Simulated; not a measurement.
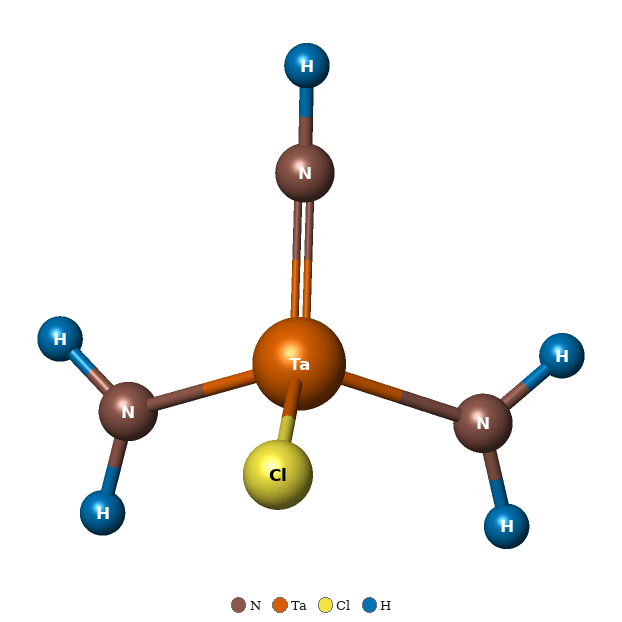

The species is neutral and a spin singlet. Sticks follow a distance rule. Harmonic vibrations computed with RKS PBE0-D4/def2-TZVP, core potentials on Ta at a stationary point of the same level.

> How many imaginary frequencies does it have?

A minimum: no imaginary frequency, and the lowest mode lies at 135 cm⁻¹.

> List the wavenumbers.

24 modes: 135, 136, 183, 204, 227, 290, 365, 417, 473, 497, 536, 544, 580, 611, 678, 684, 1002, 1549, 1553, 3572, 3575, 3676, 3676, 3683 cm⁻¹.

Time and hardware: a run of the PBE0-D4/def2-TZVP vibrational analysis behind this took 1.9 min (wall time) on 4 threads of Intel Xeon Platinum 8488C. Shared host; development build.
